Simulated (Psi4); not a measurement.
# B2PLYP/6-31G(d) (density fitting for correlation, spherical functions) run of C4H10S (1-butanethiol)

What is the vertical singlet–triplet gap of C4H10S (1-butanethiol) at B2PLYP/6-31G* (density fitting for correlation, spherical functions)? The job is set up through a Python script.

Program for the calculation: Psi4 1.11.

2 further runs of the same task are left out: 2 set aside as unsound or not needed.

## Step 1: Starting point

The species is C4H10S (15 atoms), meant as a singlet with charge 0. As SMILES, `CCCCS`. Geometry: relaxed at PBE0-D4/def2-TZVP. This is one conformer, not always the lowest.

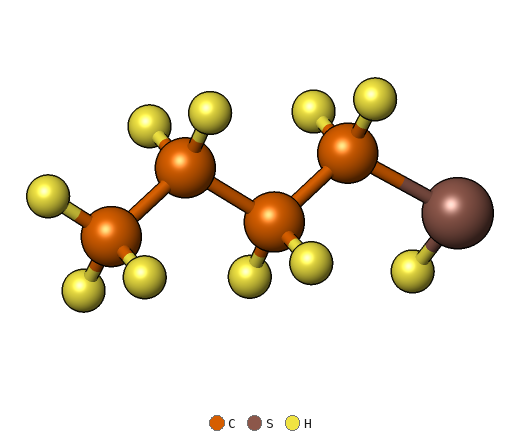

Viewed from a chosen angle; carbon orange, sulfur brown, hydrogen yellow.

## Step 2: A single-point energy at B2PLYP/6-31G(d) (density fitting for correlation, spherical functions)

calc.py reads:

```python
import psi4

psi4.set_memory('1600 MB')
psi4.set_num_threads(1)
psi4.core.set_output_file('c4h10s.out', False)

m = psi4.geometry("""
0 1
C     -2.177500     0.034500     0.146000
C     -0.850100     0.015500    -0.592000
C      0.344200     0.092700     0.347100
C      1.667600     0.064700    -0.391700
S      3.123200     0.226900     0.673800
H     -2.257200    -0.810900     0.834800
H     -3.021300    -0.019300    -0.545300
H     -2.287200     0.949500     0.734500
H     -0.777800    -0.895400    -1.197500
H     -0.808900     0.852900    -1.298100
H      0.307500    -0.744500     1.054000
H      0.289500     1.004100     0.951200
H      1.740500     0.912500    -1.078900
H      1.763200    -0.840700    -0.995600
H      2.922200    -0.893000     1.387000
symmetry c1
""")

psi4.set_options({
    'puream': True,
    'e_convergence': 1e-09,
    'd_convergence': 1e-08,
    'scf_type': 'pk',
    'dft_radial_points': 99,
    'dft_spherical_points': 590,
    'num_frozen_docc': 9,
})

result, w = psi4.energy("b2plyp/6-31G*", return_wfn=True)
print(f'total energy {result:.8f} hartree = {result * 27.211386:.5f} eV')
for k, v in sorted(psi4.core.scalar_variables().items()):
    print(f'{k:45s} {v:18.10f}')
```

The run is started by

```
$ python calc.py
```

c4h10s.out (excerpt; [...] marks lines left out):

```text
[...]
  Running in c1 symmetry.
[...]
  Nuclear repulsion =  223.871496066331815
[...]
  Multiplicity = 1
[...]
  Nalpha       = 25
  Nbeta        = 25
[...]
    Number of basis functions: 94
[...]
   @RKS iter   1:  -555.83672023209238   -4.35815e-01   6.25709e-03 DIIS/ADIIS
[...]
   @RKS iter  11:  -556.04003217404806   -4.88853e-12   5.45267e-09 DIIS
[...]
    Orbital Energies [Eh]
    ---------------------
    Doubly Occupied:
       1A    -90.137388     2A    -10.646258     3A    -10.617163
       4A    -10.615417     5A    -10.605748     6A     -8.349707
       7A     -6.196610     8A     -6.193685     9A     -6.188755
      10A     -0.935245    11A     -0.876676    12A     -0.793886
      13A     -0.707828    14A     -0.676140    15A     -0.559394
      16A     -0.509165    17A     -0.504347    18A     -0.480591
      19A     -0.442387    20A     -0.432100    21A     -0.417107
      22A     -0.400522    23A     -0.390257    24A     -0.365079
      25A     -0.282284
[...]
  @RKS Final Energy:  -556.04003217404806
   => Energetics <=
    Nuclear Repulsion Energy =            223.8714960663318152
    One-Electron Energy =               -1205.6598873841940076
    Two-Electron Energy =                 450.2071019589195089
    DFT Exchange-Correlation Energy =     -24.4587428151054453
    Empirical Dispersion Energy =           0.0000000000000000
    VV10 Nonlocal Energy =                  0.0000000000000000
    Total Energy =                       -556.0400321740481786
[...]
 Multipole Moments:
 ------------------------------------------------------------------------------------
     Multipole            Electronic (a.u.)      Nuclear  (a.u.)        Total (a.u.)
 ------------------------------------------------------------------------------------
 L = 1.  Multiply by 2.5417464519 to convert [e a0] to [Debye]
 Dipole X            :         10.1866699          -10.8419884           -0.6553185
 Dipole Y            :          1.0856308           -1.4146676           -0.3290368
 Dipole Z            :          1.5573588           -1.7447163           -0.1873575
 Magnitude           :                                                    0.7568424
[...]
```

On the terminal:

```text
total energy -556.25146890 hartree = -15136.37343 eV
B2PLYP DOUBLE-HYBRID CORRECTION ENERGY             -0.2114367309
B2PLYP TOTAL ENERGY                              -556.2514689050
CURRENT ENERGY                                   -556.2514689050
CURRENT REFERENCE ENERGY                         -556.0400321740
DD SOLVATION ENERGY                                 0.0000000000
DFT FUNCTIONAL TOTAL ENERGY                      -556.0400321740
DFT TOTAL ENERGY                                 -556.2514689050
DFT VV10 ENERGY                                     0.0000000000
DFT XC ENERGY                                     -24.4587428151
DOUBLE-HYBRID CORRECTION ENERGY                    -0.2114367309
GRID ELECTRONS ALPHA                               25.0000000072
GRID ELECTRONS BETA                                25.0000000072
GRID ELECTRONS TOTAL                               50.0000000143
NUCLEAR REPULSION ENERGY                          223.8714960663
ONE-ELECTRON ENERGY                             -1205.6598873842
PCM POLARIZATION ENERGY                             0.0000000000
PE ENERGY                                           0.0000000000
SCF ITERATION ENERGY                             -556.0400321740
SCF ITERATIONS                                     11.0000000000
SCF TOTAL ENERGY                                 -556.0400321740
TWO-ELECTRON ENERGY                               450.2071019589
XC GRID RADIAL POINTS                              99.0000000000
XC GRID SPHERICAL POINTS                          590.0000000000
XC GRID TOTAL POINTS                           814807.0000000000
```

Wall time 41 s (1 thread of Intel Xeon Platinum 8259CL at 2.50GHz (Skylake/Cascade Lake), shared host); peak memory 0.87 GiB.

## Step 3: The triplet, same level

c4h10s.py reads:

```python
import psi4

psi4.set_memory('1600 MB')
psi4.set_num_threads(1)
psi4.core.set_output_file('run.log', False)

mol = psi4.geometry("""
0 3
C     -2.177500     0.034500     0.146000
C     -0.850100     0.015500    -0.592000
C      0.344200     0.092700     0.347100
C      1.667600     0.064700    -0.391700
S      3.123200     0.226900     0.673800
H     -2.257200    -0.810900     0.834800
H     -3.021300    -0.019300    -0.545300
H     -2.287200     0.949500     0.734500
H     -0.777800    -0.895400    -1.197500
H     -0.808900     0.852900    -1.298100
H      0.307500    -0.744500     1.054000
H      0.289500     1.004100     0.951200
H      1.740500     0.912500    -1.078900
H      1.763200    -0.840700    -0.995600
H      2.922200    -0.893000     1.387000
symmetry c1
""")

psi4.set_options({
    'basis': '6-31G*',
    'reference': 'uks',
    'puream': True,
    'e_convergence': 1e-09,
    'd_convergence': 1e-08,
    'scf_type': 'pk',
    'dft_radial_points': 99,
    'dft_spherical_points': 590,
    'num_frozen_docc': 9,
    'maxiter': 200,
})

energy_value = psi4.energy("b2plyp")
print('E =', round(energy_value, 9))
```

The run is started by

```
$ python c4h10s.py
```

run.log (excerpt; [...] marks lines left out):

```text
[...]
  Running in c1 symmetry.
[...]
  Nuclear repulsion =  223.871496066331815
[...]
  Multiplicity = 3
[...]
  Nalpha       = 26
  Nbeta        = 24
[...]
    Number of basis functions: 94
[...]
   @UKS iter   1:  -555.58009841152443   -1.79193e-01   6.94128e-03 DIIS/ADIIS
[...]
   @UKS iter  17:  -555.84068271459239   -4.88853e-12   8.58915e-09 DIIS
[...]
   @S^2 Observed:                2.007697262E+00
[...]
    Orbital Energies [Eh]
    ---------------------
    Alpha Occupied:
       1A    -90.207918     2A    -10.627996     3A    -10.622991
       4A    -10.617292     5A    -10.605822     6A     -8.412188
       7A     -6.268027     8A     -6.255909     9A     -6.251298
      10A     -0.953782    11A     -0.898277    12A     -0.815267
      13A     -0.721788    14A     -0.679845    15A     -0.565687
      16A     -0.523827    17A     -0.511665    18A     -0.492156
      19A     -0.456378    20A     -0.448722    21A     -0.425044
      22A     -0.405784    23A     -0.392193    24A     -0.391630
      25A     -0.365242    26A     -0.081130
    Alpha Virtual:
[...]
  @UKS Final Energy:  -555.84068271459239
   => Energetics <=
    Nuclear Repulsion Energy =            223.8714960663318152
    One-Electron Energy =               -1204.6725708511680750
    Two-Electron Energy =                 449.4172216258085086
    DFT Exchange-Correlation Energy =     -24.4568295555646031
    Empirical Dispersion Energy =           0.0000000000000000
    VV10 Nonlocal Energy =                  0.0000000000000000
    Total Energy =                       -555.8406827145922762
[...]
 Multipole Moments:
 ------------------------------------------------------------------------------------
     Multipole            Electronic (a.u.)      Nuclear  (a.u.)        Total (a.u.)
 ------------------------------------------------------------------------------------
 L = 1.  Multiply by 2.5417464519 to convert [e a0] to [Debye]
 Dipole X            :         10.2211349          -10.8419884           -0.6208535
 Dipole Y            :          1.2087616           -1.4146676           -0.2059060
 Dipole Z            :          1.4739585           -1.7447163           -0.2707577
 Magnitude           :                                                    0.7079308
[...]
```

On the terminal:

```text
E = -556.048424445
```

Run time: 88 s. Hardware: 1 thread of Intel Xeon Platinum 8259CL at 2.50GHz (Skylake/Cascade Lake), shared host; peak memory 0.87 GiB.

## Step 4: Outcome

At B2PLYP/6-31G* (density fitting for correlation, spherical functions), 9 core orbitals frozen:

```
                                                         quantity          value
                                            singlet: total energy  -556.25147 Eh
                       singlet: HOMO energy (SCF part's orbitals)       -7.68 eV
                       singlet: LUMO energy (SCF part's orbitals)        2.51 eV
                     singlet: HOMO–LUMO gap (SCF part's orbitals)       10.19 eV
                                            triplet: total energy  -556.04842 Eh
triplet: HOMO energy (SCF part's orbitals) (highest over α and β)       -2.21 eV
                                                    triplet: ⟨S²⟩          2.008
                 vertical energy of the triplet above the singlet       5.525 eV
```

At this shape the triplet lies 5.53 eV (127 kcal/mol) above the singlet.
